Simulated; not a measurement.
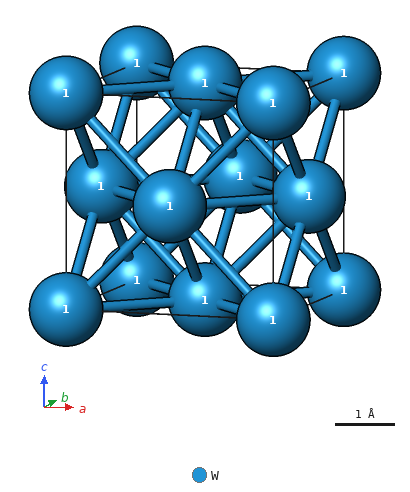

Fig. 1: The input geometry (ball-and-stick view of the cell 4 times as large as that of the calculation, set on its symmetry axes, seen slightly off an axis; atoms are numbered from 1 in the order of the input). Near neighbours in the crystal (not all of them lie inside the picture): W has 12 W at 2.65 Å.

**Single-point calculation, with input and output: W**

W (Fm-3m, 1 atom in the cell), computed with DFT, PBE, PAW with the program's default frozen-core files, scalar-relativistic, no spin polarisation.

Its volume is 0.80 times that of the source entry. It belongs to a series of runs on one base structure; here: volume scaled by 0.8, to set the pressure. Figures and captions count atoms from 1; the log counts them from 0 in places.

**Output**
```
Engine: dft, x86_64-unknown-linux-gnu
Pseudopotentials: kind: paw
Pseudopotential: W, paw, valence charge 14, recommended cutoff 420 eV (normal), W.paw
Functional definition: PBE
  parameter kappa = 0.804
  parameter beta = 0.06672455060314922
  exchange = pbe_x(kappa = kappa, mu = beta*pi^2/3)
  correlation = pbe_c(beta = beta)
Crystal: 1 atoms, lattice volume = 13.168 Å³
Basis set: ecut = 420 eV, 259 PW (Γ), exchange–correlation on 36×36×36 points (8 copies of the dense FFT grid, shifted against one another)
Bands: 11, of which v1, the nominal top of the filled ones, is band 7 counted from 1 (6 counted from 0)
Symmetry: 48 space group operations
Space group: Fm-3m (ITA 225), of the structure as read, at distance tolerance 2.4e-5 Å
k-points: 195 of 5832
Non-local potential: W, projectors of the file, l = 0: 3, l = 1: 2, l = 2: 2, l = 3: 1
PAW form: soft (Blöchl's): semilocal exchange-correlation on the pseudo side does not see the compensation charge
PAW one-centre angular grid: W, 590 points (default); XC on 64 Gauss nodes
Initial density: superposition of atomic densities (neutral atoms: chi_scale 0, normalization atom), corrected by the library's trained network
Initial wavefunctions: pseudopotential atomic-orbital guess
Functional: x = pbe(κ = 0.804, μ = 0.2195149727645171), c = pbe(β = 0.06672455060314922)
SCF iter   1: F=—  HF=-10383.522946 eV  |F-HF|=—  |Δ(HF+E_count)|=         —  Δρ=4.46e-3  dr2=2.08e-3  ethr=1.77e-3  ⟨swp⟩=5.1  Hψ=11457  notcnv=0
preconditioner: auto → none  [metal: Δε(μ)=0.003 eV  Ē_g=10.673 eV  σ=0.080 eV  W_gap=0.01  n_scr=0 (ndim 8)  ℏωp=25.1 eV  f_vac=0.000  D(μ)=0.92/eV (n_scr^D=14)]
SCF iter   2: F=—  HF=-10383.522127 eV  |F-HF|=—  |Δ(HF+E_count)|=   8.19e-4  Δρ=1.76e-3  dr2=2.07e-4  ethr=1.49e-5  ⟨swp⟩=2.1  Hψ=4352  notcnv=0
SCF iter   3: F=—  HF=-10383.522167 eV  |F-HF|=—  |Δ(HF+E_count)|=   3.91e-5  Δρ=4.06e-4  dr2=5.80e-6  ethr=1.48e-6  ⟨swp⟩=2.8  Hψ=3290  notcnv=0
SCF iter   4: F=—  HF=-10383.522177 eV  |F-HF|=—  |Δ(HF+E_count)|=   1.02e-5  Δρ=4.13e-5  dr2=1.63e-7  ethr=4.14e-8  ⟨swp⟩=2.8  Hψ=3378  notcnv=0
iter 5 did not close the SCF: its close was put off for the readings that it lacked (scf_convergence_deferred on its scf_iter line)
SCF iter   5: F=-10383.522177 eV  HF=-10383.522177 eV  |F-HF|=1.11e-8  |Δ(HF+E_count)|=   6.21e-8  Δρ=1.22e-5  dr2=1.38e-8  ethr=1.16e-9  ⟨swp⟩=2.0  Hψ=3520  notcnv=0
SCF iter   6: F=-10383.522177 eV  HF=-10383.522177 eV  |F-HF|=4.07e-10  |Δ(HF+E_count)|=   6.34e-9  Δρ=2.32e-6  dr2=5.00e-10  ethr=9.87e-11  ⟨swp⟩=2.1  Hψ=7234  notcnv=0
SCF 1 converged in 6 iterations: F = -10383.522177 eV  dr2 = 5.00e-10
  greatest PAW one-centre occupation: 0.999 electrons in one spin orbital (limit 2), on the W atom at site 0 (counted from 0), in its partial waves of l = 0
```

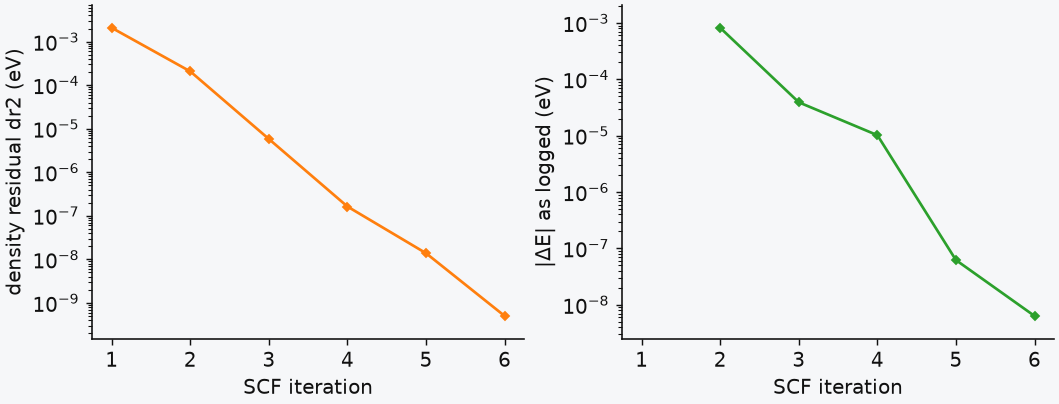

Fig. 2: Convergence of the self-consistent field: density residual dr2 and size of the energy change against the SCF iteration. The residual falls at every step.

```
SCF converged after 6 iterations
Free energy (F): -10383.522177 eV
Harris-Foulkes:  -10383.522177 eV  (|F-HF|=4.07e-10)
Internal energy: -10383.502741 eV  (E = F + TS)
E sigma→0 (E₀):  -10383.512459 eV
Entropy (-TS):   -0.019436 eV (-19.436 meV/atom)
Fermi energy:    27.225192 eV
--- Per-component energies (eV) ---
  E_band       = -10.112231
  E_kinetic    = 462.008820
  E_local      = -470.939426  (includes V_loc(G=0)·N_el)
  E_nonlocal   = 2.777432
  E_hartree    = 182.985916
  E_xc         = -270.530947
  E_vxc        = -243.586161  (∫ρ·V_xc dr)
  E_paw        = -8563.795185  (= ΣΔE_a)
  E_vpaw       = -126.345256  (= ΣTr[D̂ρ^β])
  E_aug_tail   = -0.000049  (compensation charges beyond the density's cutoff)
  E_ewald      = -1726.009303
  E_smearing   = -0.019436  (= −TS)
  E_closure    = 0.000000  (closes the sum)
  Σ components = -10383.522177   (vs F -10383.522177, Δ=0.00e0)
--- Forces (eV/Å), atoms counted from 1 ---
  atom   1  W     -0.00000000    -0.00000000     0.00000000
  max |Σ_I F_I| component: 1.03e-31 eV/Å
--- Stress (GPa, compression-positive) ---
       96.934241       0.000000       0.000000
        0.000000      96.934241      -0.000000
        0.000000      -0.000000      96.934241
  P = ⅓ Tr σ = 96.9342 GPa (969.342 kbar)
--- Band table (eV; the first three rows and the last of 195) ---
  k-point 0: bands = ["-46.0499", "-9.2746", "-9.2746", "-9.2746", "17.1788", "26.2895", "26.2895", "26.2895", "30.5453", "30.5453", "40.2302"]
  k-point 1: bands = ["-46.0416", "-9.3542", "-9.2840", "-9.2840", "17.3603", "26.1467", "26.3751", "26.3751", "30.4520", "30.4520", "40.5900"]
  k-point 2: bands = ["-46.0176", "-9.5793", "-9.3110", "-9.3110", "17.8753", "25.7917", "26.5978", "26.5978", "30.2406", "30.2406", "41.5357"]
  k-point 194: bands = ["-45.6751", "-10.9281", "-10.6946", "-10.1590", "22.1841", "24.0580", "25.5651", "28.9392", "35.0384", "40.3656", "40.7967"]
```

This output came from the following input.

**Input file**
```yaml
crystal:
  lattice:
    - [0.0, 1.8742651197, 1.8742651197]
    - [1.8742651197, 0.0, 1.8742651197]
    - [1.8742651197, 1.8742651197, 0.0]
  atoms:
    - { symbol: W, position: [0.0, 0.0, 0.0] }
kpoints:
  mp_grid: { grid: [18, 18, 18] }
scf:
  occupations: { method: fermi_dirac, width: 0.08 }
hamiltonian:
  xc: pbe
  pseudopotentials: { kind: paw }
output:
  forces: true
  stress: true
  eigenvalues: true
```

Launched with:
```bash
dft run input.yaml --threads 1 --pin off --max-ram 3584MiB --backend cpu --events-out ev --progress --plain --runs-dir out
```

**Results in brief**

| quantity | value |
| --- | --- |
| outcome | converged |
| space group (tolerance 0.01 Å) | Fm-3m (225) |
| electrons treated | 14 |
| free energy | −10383.5222 eV |
| Fermi energy | 27.225 eV |
| pressure | 96.93 GPa |
| largest force (length of the vector) | under 0.001 eV/Å |
| hardware | 1 thread of Intel Xeon (Sapphire Rapids), 64 GiB of memory available, shared host |
| wall time | 1.5 s |
| peak memory | 0.34 GiB |

**Notes**

Spin–orbit coupling is left out, which matters for W. The cell is under a pressure of 97 GPa at this level, so it is not at its equilibrium volume.
